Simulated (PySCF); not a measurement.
Run report: C3H6N2OSi, excited-state calculation

C3H6N2OSi, SMILES Cc1nnc([SiH3])o1, computed with TDA PBE0/def2-SVPD, vertical, gas phase, core orbitals frozen in the response (PySCF 2.14.0).

The run did not end well. The geometry comes from this level: GFN2-xTB.

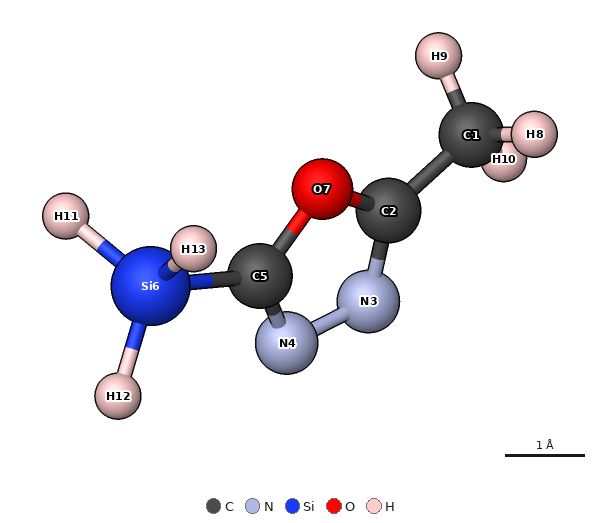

*The structure as given in the input (ball-and-stick view, seen at a tilt; atoms are numbered from 1 in the order of the input).*

Input
```
{"job": {"kind": "uv", "xc": "PBE0", "basis": "def2-SVPD", "nstates": 3, "ntriplets": 2, "tda": true, "scf": {"diis": false, "max_cycle": 75}}, "charge": 0, "multiplicity": 1}
C     -2.544183     0.100416     0.402526
C     -1.204032    -0.169109    -0.156946
N     -0.914399    -0.827948    -1.230682
N      0.428320    -0.814167    -1.354075
C      0.908239    -0.150753    -0.352552
Si     2.704021     0.198645     0.064889
O     -0.089516     0.292126     0.455053
H     -2.807666     1.146782     0.251250
H     -2.549440    -0.103191     1.471488
H     -3.269666    -0.528784    -0.103018
H      3.072271    -0.674585     1.180798
H      3.488062    -0.068366    -1.132605
H      2.773601     1.599420     0.486146
```

The first line tells a small driver script what to run in PySCF; the rest is the geometry in Å.

Run on 1 CPU thread, shared host.

Command:
```bash
OMP_NUM_THREADS=1 python <driver script> task.json out
```

What the program printed
```
final grid: 110976 points
cycle   1  E = -591.3037036997  dE =  1.146e+00  |g| = 4.925e-01  |ddm| = 5.106e+00
cycle   2  E = -591.2677320279  dE =  3.597e-02  |g| = 6.638e-01  |ddm| = 1.722e+00
cycle   3  E = -591.1260995238  dE =  1.416e-01  |g| = 1.046e+00  |ddm| = 2.148e+00
cycle   4  E = -590.6416548933  dE =  4.844e-01  |g| = 1.803e+00  |ddm| = 4.409e+00
cycle   5  E = -589.3639794949  dE =  1.278e+00  |g| = 2.903e+00  |ddm| = 6.324e+00
cycle   6  E = -576.8035600105  dE =  1.256e+01  |g| = 5.868e+00  |ddm| = 2.690e+01
cycle   7  E = -484.5799481986  dE =  9.222e+01  |g| = 1.681e+01  |ddm| = 1.380e+02
cycle   8  E = -527.9118190716  dE = -4.333e+01  |g| = 1.037e+01  |ddm| = 1.396e+02
cycle   9  E = -335.9196565212  dE =  1.920e+02  |g| = 2.300e+01  |ddm| = 2.938e+02
cycle  10  E = -382.6571007981  dE = -4.674e+01  |g| = 9.973e+00  |ddm| = 3.182e+02
[... 55 cycles left out ...]
cycle  66  E = -343.7532586756  dE = -9.977e-01  |g| = 1.244e+01  |ddm| = 2.815e+02
cycle  67  E = -342.7555556769  dE =  9.977e-01  |g| = 1.751e+01  |ddm| = 2.815e+02
cycle  68  E = -343.7532586755  dE = -9.977e-01  |g| = 1.244e+01  |ddm| = 2.815e+02
cycle  69  E = -342.7555556769  dE =  9.977e-01  |g| = 1.751e+01  |ddm| = 2.815e+02
cycle  70  E = -343.7532586755  dE = -9.977e-01  |g| = 1.244e+01  |ddm| = 2.815e+02
cycle  71  E = -342.7555556769  dE =  9.977e-01  |g| = 1.751e+01  |ddm| = 2.815e+02
cycle  72  E = -343.7532586755  dE = -9.977e-01  |g| = 1.244e+01  |ddm| = 2.815e+02
cycle  73  E = -342.7555556769  dE =  9.977e-01  |g| = 1.751e+01  |ddm| = 2.815e+02
cycle  74  E = -343.7532586755  dE = -9.977e-01  |g| = 1.244e+01  |ddm| = 2.815e+02
cycle  75  E = -342.7555556769  dE =  9.977e-01  |g| = 1.751e+01  |ddm| = 2.815e+02
SCF not converged, last energy = -342.7555556769
```

Outcome

| quantity | value |
| --- | --- |
| outcome | not converged |
| total energy | −342.755556 hartree |
| HOMO | −137.48 eV |
| LUMO | −131.13 eV |
| dipole moment | 338.49 D |
| wall time | 68 s |
| peak memory | 0.71 GiB |

Diagnosis

Some settings of this run were drawn to be unusual or wrong. The run did not converge. At least one of its steps failed, so the values that rest on that step are not results.

Hardware: one thread of Arm Neoverse V1. The machine was shared with other jobs.
